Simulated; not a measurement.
## Run report: CH6BF, molecular dynamics (part 1 of 4)

CH6BF, computed with RKS PBE/def2-SVP.

It belongs to a series of runs on one base structure; here: dynamics from the highest image of the converged band. Figures and captions count atoms from 1; the log counts them from 0 in places.

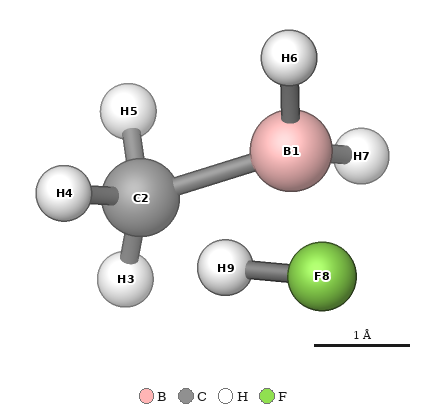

The starting structure (ball-and-stick view, seen at a tilt; atoms are numbered from 1 in the order of the input).

Key numbers:

- outcome: finished
- mean temperature over the second half: 351 K
- trajectory: 200 steps, 100 fs
- ensemble: nve
- temperature in the input: 300.0 K
- time step: 0.5 fs
- potential energy (last step): −4518.0454 eV
- mean-field energy (last step): −4518.0454 eV
- largest force (length of the vector) (last step): 1.395 eV/Å
- hardware: 1 thread of Intel Xeon (Granite Rapids), 32 GiB of memory available, shared host
- wall time: 2.5 min
- peak memory: 0.13 GiB

Notes:

So short a trajectory is not equilibrated.

Input:
```yaml
crystal:
  periodic: [false, false, false]
  atoms:
    - { symbol: B, position_ang: [-0.019098, -0.235793, 0.19847] }
    - { symbol: C, position_ang: [-0.013102, -0.017863, 1.895417] }
    - { symbol: H, position_ang: [-0.950903, -0.13021, 2.477752] }
    - { symbol: H, position_ang: [0.856263, -0.357104, 2.494963] }
    - { symbol: H, position_ang: [0.122869, 1.077457, 1.761934] }
    - { symbol: H, position_ang: [1.083409, -0.034549, -0.268265] }
    - { symbol: H, position_ang: [-1.016184, 0.246287, -0.298945] }
    - { symbol: F, position_ang: [-0.242238, -1.885185, 0.264454] }
    - { symbol: H, position_ang: [-0.177518, -1.28044, 1.234322] }
basis:
  gaussian: { orbitals: def2-SVP }
hamiltonian:
  xc: pbe
md:
  timestep: 0.5
  n_steps: 200
  ensemble: nve
  temperature: 300.0
  initial_velocities: maxwell_boltzmann
  seed: 3856
```

Launched with:
```bash
dft run input.yaml --threads 1 --pin off --max-ram 2048MiB --backend cpu --events-out ev --progress --plain --runs-dir out
```

The program's output:
```
Engine: dft, x86_64-unknown-linux-gnu
Functional definition: PBE
  parameter kappa = 0.804
  parameter beta = 0.06672455060314922
  exchange = pbe_x(kappa = kappa, mu = beta*pi^2/3)
  correlation = pbe_c(beta = beta)
808 factors; their error is unknown
mean field evaluation 1: about -4512.1093 eV, gradient 4.8e1 eV
mean field evaluation 2: about -4506.6789 eV, gradient 6.3e1 eV
mean field evaluation 4: about -4517.9096 eV, gradient 5.2e0 eV
mean field evaluation 8: about -4517.9564 eV, gradient 4.1e-2 eV
mean field evaluation 16: about -4517.9253 eV, gradient 4.6e-5 eV
mean field -4517.92529508 eV, -166.0306922345 hartree, gradient 4.6e-5 eV, S^2 0.000000; 0 other end points of the search recorded, 0 dependent functions left out
the calculation of the forces begins
reference -4517.92532485 eV, -166.0306933284 hartree; 13, 13 occupied and 59, 59 virtual orbitals, 808 factors
md step     0: t =     0.00 fs  T =   300.0 K  F+E_penalty+E_count = -4517.92529508 eV  E_kin = 0.271446 eV  conserved = -4517.65384909 eV  (24 SCF iters)
these checks for a lower state are left out or cut short: starts, cluster_reference, orbital_swaps, neighbouring_geometries, increment
808 factors; their error is unknown
mean field -4517.92173520 eV, -166.0305614112 hartree, gradient 2.3e-5 eV, S^2 0.000000; 0 other end points of the search recorded, 0 dependent functions left out
the calculation of the forces begins
reference -4517.92176493 eV, -166.0305625037 hartree; 13, 13 occupied and 59, 59 virtual orbitals, 808 factors
md step     1: t =     0.50 fs  T =   296.1 K  F+E_penalty+E_count = -4517.92173520 eV  E_kin = 0.267913 eV  conserved = -4517.65382179 eV  (30 SCF iters)
[... from here on the SCF iterations and repeated set-up lines of each step are left out, up to the last step ...]
md step     2: t =     1.00 fs  T =   285.0 K  F+E_penalty+E_count = -4517.91156138 eV  E_kin = 0.257830 eV  conserved = -4517.65373152 eV  (31 SCF iters)
md step     3: t =     1.50 fs  T =   268.1 K  F+E_penalty+E_count = -4517.89621931 eV  E_kin = 0.242619 eV  conserved = -4517.65360034 eV  (31 SCF iters)
md step     4: t =     2.00 fs  T =   247.9 K  F+E_penalty+E_count = -4517.87778921 eV  E_kin = 0.224326 eV  conserved = -4517.65346319 eV  (31 SCF iters)
md step     5: t =     2.50 fs  T =   226.7 K  F+E_penalty+E_count = -4517.85844118 eV  E_kin = 0.205085 eV  conserved = -4517.65335591 eV  (30 SCF iters)
md step     6: t =     3.00 fs  T =   206.2 K  F+E_penalty+E_count = -4517.83987933 eV  E_kin = 0.186577 eV  conserved = -4517.65330193 eV  (30 SCF iters)
md step     7: t =     3.50 fs  T =   187.5 K  F+E_penalty+E_count = -4517.82297986 eV  E_kin = 0.169677 eV  conserved = -4517.65330333 eV  (31 SCF iters)
md step     8: t =     4.00 fs  T =   170.7 K  F+E_penalty+E_count = -4517.80775395 eV  E_kin = 0.154412 eV  conserved = -4517.65334191 eV  (31 SCF iters)
md step     9: t =     4.50 fs  T =   155.0 K  F+E_penalty+E_count = -4517.79362410 eV  E_kin = 0.140236 eV  conserved = -4517.65338842 eV  (31 SCF iters)
md step    10: t =     5.00 fs  T =   139.8 K  F+E_penalty+E_count = -4517.77987521 eV  E_kin = 0.126460 eV  conserved = -4517.65341483 eV  (31 SCF iters)
md step    11: t =     5.50 fs  T =   124.5 K  F+E_penalty+E_count = -4517.76609059 eV  E_kin = 0.112686 eV  conserved = -4517.65340442 eV  (31 SCF iters)
md step    12: t =     6.00 fs  T =   109.5 K  F+E_penalty+E_count = -4517.75242068 eV  E_kin = 0.099065 eV  conserved = -4517.65335520 eV  (31 SCF iters)
md step    13: t =     6.50 fs  T =    95.4 K  F+E_penalty+E_count = -4517.73962394 eV  E_kin = 0.086346 eV  conserved = -4517.65327780 eV  (31 SCF iters)
md step    14: t =     7.00 fs  T =    83.7 K  F+E_penalty+E_count = -4517.72890688 eV  E_kin = 0.075716 eV  conserved = -4517.65319059 eV  (31 SCF iters)
md step    15: t =     7.50 fs  T =    75.7 K  F+E_penalty+E_count = -4517.72164082 eV  E_kin = 0.068527 eV  conserved = -4517.65311333 eV  (27 SCF iters)
md step    16: t =     8.00 fs  T =    72.9 K  F+E_penalty+E_count = -4517.71904747 eV  E_kin = 0.065984 eV  conserved = -4517.65306300 eV  (31 SCF iters)
md step    17: t =     8.50 fs  T =    76.1 K  F+E_penalty+E_count = -4517.72192607 eV  E_kin = 0.068875 eV  conserved = -4517.65305070 eV  (31 SCF iters)
md step    18: t =     9.00 fs  T =    85.5 K  F+E_penalty+E_count = -4517.73047326 eV  E_kin = 0.077393 eV  conserved = -4517.65308021 eV  (31 SCF iters)
md step    19: t =     9.50 fs  T =   100.7 K  F+E_penalty+E_count = -4517.74422187 eV  E_kin = 0.091075 eV  conserved = -4517.65314714 eV  (31 SCF iters)
md step    20: t =    10.00 fs  T =   120.3 K  F+E_penalty+E_count = -4517.76210910 eV  E_kin = 0.108869 eV  conserved = -4517.65323984 eV  (31 SCF iters)
md step    21: t =    10.50 fs  T =   142.9 K  F+E_penalty+E_count = -4517.78266500 eV  E_kin = 0.129324 eV  conserved = -4517.65334075 eV  (31 SCF iters)
md step    22: t =    11.00 fs  T =   166.7 K  F+E_penalty+E_count = -4517.80429352 eV  E_kin = 0.150864 eV  conserved = -4517.65342978 eV  (31 SCF iters)
md step    23: t =    11.50 fs  T =   190.2 K  F+E_penalty+E_count = -4517.82558961 eV  E_kin = 0.172100 eV  conserved = -4517.65348963 eV  (31 SCF iters)
md step    24: t =    12.00 fs  T =   212.3 K  F+E_penalty+E_count = -4517.84561018 eV  E_kin = 0.192099 eV  conserved = -4517.65351148 eV  (31 SCF iters)
md step    25: t =    12.50 fs  T =   232.7 K  F+E_penalty+E_count = -4517.86400951 eV  E_kin = 0.210510 eV  conserved = -4517.65349914 eV  (31 SCF iters)
md step    26: t =    13.00 fs  T =   251.4 K  F+E_penalty+E_count = -4517.88097881 eV  E_kin = 0.227510 eV  conserved = -4517.65346862 eV  (31 SCF iters)
md step    27: t =    13.50 fs  T =   269.2 K  F+E_penalty+E_count = -4517.89699923 eV  E_kin = 0.243557 eV  conserved = -4517.65344239 eV  (30 SCF iters)
md step    28: t =    14.00 fs  T =   286.3 K  F+E_penalty+E_count = -4517.91249915 eV  E_kin = 0.259059 eV  conserved = -4517.65343981 eV  (29 SCF iters)
md step    29: t =    14.50 fs  T =   302.9 K  F+E_penalty+E_count = -4517.92755932 eV  E_kin = 0.274090 eV  conserved = -4517.65346909 eV  (30 SCF iters)
md step    30: t =    15.00 fs  T =   318.6 K  F+E_penalty+E_count = -4517.94178912 eV  E_kin = 0.288265 eV  conserved = -4517.65352409 eV  (29 SCF iters)
md step    31: t =    15.50 fs  T =   332.5 K  F+E_penalty+E_count = -4517.95441954 eV  E_kin = 0.300831 eV  conserved = -4517.65358811 eV  (30 SCF iters)
md step    32: t =    16.00 fs  T =   343.6 K  F+E_penalty+E_count = -4517.96456095 eV  E_kin = 0.310920 eV  conserved = -4517.65364058 eV  (30 SCF iters)
md step    33: t =    16.50 fs  T =   351.3 K  F+E_penalty+E_count = -4517.97151940 eV  E_kin = 0.317855 eV  conserved = -4517.65366406 eV  (26 SCF iters)
md step    34: t =    17.00 fs  T =   355.2 K  F+E_penalty+E_count = -4517.97506370 eV  E_kin = 0.321415 eV  conserved = -4517.65364874 eV  (29 SCF iters)
md step    35: t =    17.50 fs  T =   355.8 K  F+E_penalty+E_count = -4517.97557118 eV  E_kin = 0.321977 eV  conserved = -4517.65359408 eV  (29 SCF iters)
md step    36: t =    18.00 fs  T =   354.2 K  F+E_penalty+E_count = -4517.97401872 eV  E_kin = 0.320508 eV  conserved = -4517.65351035 eV  (29 SCF iters)
md step    37: t =    18.50 fs  T =   351.9 K  F+E_penalty+E_count = -4517.97180492 eV  E_kin = 0.318387 eV  conserved = -4517.65341820 eV  (29 SCF iters)
md step    38: t =    19.00 fs  T =   350.4 K  F+E_penalty+E_count = -4517.97041585 eV  E_kin = 0.317071 eV  conserved = -4517.65334495 eV  (29 SCF iters)
md step    39: t =    19.50 fs  T =   351.1 K  F+E_penalty+E_count = -4517.97099677 eV  E_kin = 0.317680 eV  conserved = -4517.65331703 eV  (29 SCF iters)
md step    40: t =    20.00 fs  T =   354.3 K  F+E_penalty+E_count = -4517.97395985 eV  E_kin = 0.320612 eV  conserved = -4517.65334738 eV  (29 SCF iters)
md step    41: t =    20.50 fs  T =   359.6 K  F+E_penalty+E_count = -4517.97880716 eV  E_kin = 0.325380 eV  conserved = -4517.65342711 eV  (29 SCF iters)
md step    42: t =    21.00 fs  T =   365.6 K  F+E_penalty+E_count = -4517.98429311 eV  E_kin = 0.330768 eV  conserved = -4517.65352554 eV  (29 SCF iters)
md step    43: t =    21.50 fs  T =   370.6 K  F+E_penalty+E_count = -4517.98891123 eV  E_kin = 0.335309 eV  conserved = -4517.65360187 eV  (28 SCF iters)
md step    44: t =    22.00 fs  T =   373.5 K  F+E_penalty+E_count = -4517.99152686 eV  E_kin = 0.337905 eV  conserved = -4517.65362176 eV  (28 SCF iters)
md step    45: t =    22.50 fs  T =   373.9 K  F+E_penalty+E_count = -4517.99190535 eV  E_kin = 0.338335 eV  conserved = -4517.65357050 eV  (28 SCF iters)
md step    46: t =    23.00 fs  T =   373.0 K  F+E_penalty+E_count = -4517.99092955 eV  E_kin = 0.337471 eV  conserved = -4517.65345876 eV  (28 SCF iters)
md step    47: t =    23.50 fs  T =   372.6 K  F+E_penalty+E_count = -4517.99041859 eV  E_kin = 0.337099 eV  conserved = -4517.65331991 eV  (28 SCF iters)
md step    48: t =    24.00 fs  T =   375.1 K  F+E_penalty+E_count = -4517.99259144 eV  E_kin = 0.339391 eV  conserved = -4517.65320069 eV  (27 SCF iters)
md step    49: t =    24.50 fs  T =   382.6 K  F+E_penalty+E_count = -4517.99932987 eV  E_kin = 0.346184 eV  conserved = -4517.65314611 eV  (27 SCF iters)
md step    50: t =    25.00 fs  T =   396.0 K  F+E_penalty+E_count = -4518.01147525 eV  E_kin = 0.358292 eV  conserved = -4517.65318303 eV  (27 SCF iters)
md step    51: t =    25.50 fs  T =   414.6 K  F+E_penalty+E_count = -4518.02841513 eV  E_kin = 0.375108 eV  conserved = -4517.65330749 eV  (27 SCF iters)
md step    52: t =    26.00 fs  T =   436.2 K  F+E_penalty+E_count = -4518.04815466 eV  E_kin = 0.394673 eV  conserved = -4517.65348140 eV  (25 SCF iters)
md step    53: t =    26.50 fs  T =   457.8 K  F+E_penalty+E_count = -4518.06791328 eV  E_kin = 0.414269 eV  conserved = -4517.65364388 eV  (27 SCF iters)
md step    54: t =    27.00 fs  T =   476.7 K  F+E_penalty+E_count = -4518.08506707 eV  E_kin = 0.431331 eV  conserved = -4517.65373605 eV  (27 SCF iters)
md step    55: t =    27.50 fs  T =   491.1 K  F+E_penalty+E_count = -4518.09805737 eV  E_kin = 0.444327 eV  conserved = -4517.65373015 eV  (27 SCF iters)
md step    56: t =    28.00 fs  T =   500.8 K  F+E_penalty+E_count = -4518.10682380 eV  E_kin = 0.453176 eV  conserved = -4517.65364789 eV  (28 SCF iters)
md step    57: t =    28.50 fs  T =   507.2 K  F+E_penalty+E_count = -4518.11249943 eV  E_kin = 0.458950 eV  conserved = -4517.65354983 eV  (28 SCF iters)
md step    58: t =    29.00 fs  T =   511.7 K  F+E_penalty+E_count = -4518.11652478 eV  E_kin = 0.463026 eV  conserved = -4517.65349829 eV  (27 SCF iters)
md step    59: t =    29.50 fs  T =   515.3 K  F+E_penalty+E_count = -4518.11973224 eV  E_kin = 0.466215 eV  conserved = -4517.65351695 eV  (27 SCF iters)
md step    60: t =    30.00 fs  T =   517.7 K  F+E_penalty+E_count = -4518.12198147 eV  E_kin = 0.468400 eV  conserved = -4517.65358123 eV  (26 SCF iters)
md step    61: t =    30.50 fs  T =   518.2 K  F+E_penalty+E_count = -4518.12249096 eV  E_kin = 0.468846 eV  conserved = -4517.65364447 eV  (27 SCF iters)
md step    62: t =    31.00 fs  T =   515.9 K  F+E_penalty+E_count = -4518.12049917 eV  E_kin = 0.466826 eV  conserved = -4517.65367315 eV  (27 SCF iters)
md step    63: t =    31.50 fs  T =   510.7 K  F+E_penalty+E_count = -4518.11574386 eV  E_kin = 0.462080 eV  conserved = -4517.65366374 eV  (27 SCF iters)
md step    64: t =    32.00 fs  T =   502.7 K  F+E_penalty+E_count = -4518.10850692 eV  E_kin = 0.454871 eV  conserved = -4517.65363573 eV  (27 SCF iters)
md step    65: t =    32.50 fs  T =   492.6 K  F+E_penalty+E_count = -4518.09931662 eV  E_kin = 0.445703 eV  conserved = -4517.65361314 eV  (26 SCF iters)
md step    66: t =    33.00 fs  T =   480.7 K  F+E_penalty+E_count = -4518.08856854 eV  E_kin = 0.434957 eV  conserved = -4517.65361135 eV  (27 SCF iters)
md step    67: t =    33.50 fs  T =   467.1 K  F+E_penalty+E_count = -4518.07628233 eV  E_kin = 0.422652 eV  conserved = -4517.65363051 eV  (27 SCF iters)
md step    68: t =    34.00 fs  T =   451.4 K  F+E_penalty+E_count = -4518.06209740 eV  E_kin = 0.408440 eV  conserved = -4517.65365691 eV  (27 SCF iters)
md step    69: t =    34.50 fs  T =   433.0 K  F+E_penalty+E_count = -4518.04549618 eV  E_kin = 0.391829 eV  conserved = -4517.65366744 eV  (27 SCF iters)
md step    70: t =    35.00 fs  T =   411.7 K  F+E_penalty+E_count = -4518.02617901 eV  E_kin = 0.372541 eV  conserved = -4517.65363756 eV  (27 SCF iters)
md step    71: t =    35.50 fs  T =   387.8 K  F+E_penalty+E_count = -4518.00446502 eV  E_kin = 0.350914 eV  conserved = -4517.65355114 eV  (25 SCF iters)
md step    72: t =    36.00 fs  T =   362.7 K  F+E_penalty+E_count = -4517.98155172 eV  E_kin = 0.328138 eV  conserved = -4517.65341357 eV  (27 SCF iters)
md step    73: t =    36.50 fs  T =   338.4 K  F+E_penalty+E_count = -4517.95943179 eV  E_kin = 0.306171 eV  conserved = -4517.65326108 eV  (27 SCF iters)
md step    74: t =    37.00 fs  T =   317.4 K  F+E_penalty+E_count = -4517.94033561 eV  E_kin = 0.287182 eV  conserved = -4517.65315385 eV  (27 SCF iters)
md step    75: t =    37.50 fs  T =   301.4 K  F+E_penalty+E_count = -4517.92582178 eV  E_kin = 0.272676 eV  conserved = -4517.65314528 eV  (26 SCF iters)
md step    76: t =    38.00 fs  T =   290.4 K  F+E_penalty+E_count = -4517.91598439 eV  E_kin = 0.262742 eV  conserved = -4517.65324259 eV  (27 SCF iters)
md step    77: t =    38.50 fs  T =   282.9 K  F+E_penalty+E_count = -4517.90935464 eV  E_kin = 0.255962 eV  conserved = -4517.65339300 eV  (27 SCF iters)
md step    78: t =    39.00 fs  T =   276.5 K  F+E_penalty+E_count = -4517.90369153 eV  E_kin = 0.250179 eV  conserved = -4517.65351280 eV  (28 SCF iters)
md step    79: t =    39.50 fs  T =   269.3 K  F+E_penalty+E_count = -4517.89723101 eV  E_kin = 0.243693 eV  conserved = -4517.65353831 eV  (27 SCF iters)
md step    80: t =    40.00 fs  T =   261.0 K  F+E_penalty+E_count = -4517.88964929 eV  E_kin = 0.236191 eV  conserved = -4517.65345800 eV  (28 SCF iters)
md step    81: t =    40.50 fs  T =   253.0 K  F+E_penalty+E_count = -4517.88224753 eV  E_kin = 0.228937 eV  conserved = -4517.65331042 eV  (27 SCF iters)
md step    82: t =    41.00 fs  T =   247.8 K  F+E_penalty+E_count = -4517.87736681 eV  E_kin = 0.224208 eV  conserved = -4517.65315924 eV  (27 SCF iters)
md step    83: t =    41.50 fs  T =   247.9 K  F+E_penalty+E_count = -4517.87739715 eV  E_kin = 0.224331 eV  conserved = -4517.65306613 eV  (28 SCF iters)
md step    84: t =    42.00 fs  T =   255.0 K  F+E_penalty+E_count = -4517.88380832 eV  E_kin = 0.230738 eV  conserved = -4517.65307055 eV  (27 SCF iters)
md step    85: t =    42.50 fs  T =   268.9 K  F+E_penalty+E_count = -4517.89652666 eV  E_kin = 0.243347 eV  conserved = -4517.65317927 eV  (27 SCF iters)
md step    86: t =    43.00 fs  T =   287.9 K  F+E_penalty+E_count = -4517.91383231 eV  E_kin = 0.260468 eV  conserved = -4517.65336417 eV  (27 SCF iters)
md step    87: t =    43.50 fs  T =   308.6 K  F+E_penalty+E_count = -4517.93281482 eV  E_kin = 0.279247 eV  conserved = -4517.65356793 eV  (27 SCF iters)
md step    88: t =    44.00 fs  T =   327.8 K  F+E_penalty+E_count = -4517.95028429 eV  E_kin = 0.296564 eV  conserved = -4517.65372065 eV  (27 SCF iters)
md step    89: t =    44.50 fs  T =   342.7 K  F+E_penalty+E_count = -4517.96386252 eV  E_kin = 0.310095 eV  conserved = -4517.65376781 eV  (28 SCF iters)
md step    90: t =    45.00 fs  T =   352.7 K  F+E_penalty+E_count = -4517.97281369 eV  E_kin = 0.319113 eV  conserved = -4517.65370047 eV  (25 SCF iters)
md step    91: t =    45.50 fs  T =   358.7 K  F+E_penalty+E_count = -4517.97815969 eV  E_kin = 0.324592 eV  conserved = -4517.65356748 eV  (27 SCF iters)
md step    92: t =    46.00 fs  T =   363.0 K  F+E_penalty+E_count = -4517.98192305 eV  E_kin = 0.328473 eV  conserved = -4517.65344986 eV  (26 SCF iters)
md step    93: t =    46.50 fs  T =   367.5 K  F+E_penalty+E_count = -4517.98589677 eV  E_kin = 0.332488 eV  conserved = -4517.65340872 eV  (26 SCF iters)
md step    94: t =    47.00 fs  T =   372.7 K  F+E_penalty+E_count = -4517.99071842 eV  E_kin = 0.337271 eV  conserved = -4517.65344772 eV  (27 SCF iters)
md step    95: t =    47.50 fs  T =   378.3 K  F+E_penalty+E_count = -4517.99579964 eV  E_kin = 0.342277 eV  conserved = -4517.65352242 eV  (28 SCF iters)
md step    96: t =    48.00 fs  T =   382.8 K  F+E_penalty+E_count = -4517.99998180 eV  E_kin = 0.346399 eV  conserved = -4517.65358236 eV  (27 SCF iters)
md step    97: t =    48.50 fs  T =   385.4 K  F+E_penalty+E_count = -4518.00230990 eV  E_kin = 0.348706 eV  conserved = -4517.65360356 eV  (27 SCF iters)
md step    98: t =    49.00 fs  T =   385.5 K  F+E_penalty+E_count = -4518.00242378 eV  E_kin = 0.348831 eV  conserved = -4517.65359262 eV  (28 SCF iters)
md step    99: t =    49.50 fs  T =   383.4 K  F+E_penalty+E_count = -4518.00048077 eV  E_kin = 0.346909 eV  conserved = -4517.65357129 eV  (28 SCF iters)
md step   100: t =    50.00 fs  T =   379.4 K  F+E_penalty+E_count = -4517.99682291 eV  E_kin = 0.343262 eV  conserved = -4517.65356082 eV  (27 SCF iters)
md step   101: t =    50.50 fs  T =   373.6 K  F+E_penalty+E_count = -4517.99163849 eV  E_kin = 0.338066 eV  conserved = -4517.65357259 eV  (28 SCF iters)
md step   102: t =    51.00 fs  T =   366.0 K  F+E_penalty+E_count = -4517.98477714 eV  E_kin = 0.331173 eV  conserved = -4517.65360366 eV  (27 SCF iters)
md step   103: t =    51.50 fs  T =   356.0 K  F+E_penalty+E_count = -4517.97579397 eV  E_kin = 0.322158 eV  conserved = -4517.65363636 eV  (28 SCF iters)
md step   104: t =    52.00 fs  T =   343.3 K  F+E_penalty+E_count = -4517.96423785 eV  E_kin = 0.310598 eV  conserved = -4517.65364029 eV  (28 SCF iters)
```
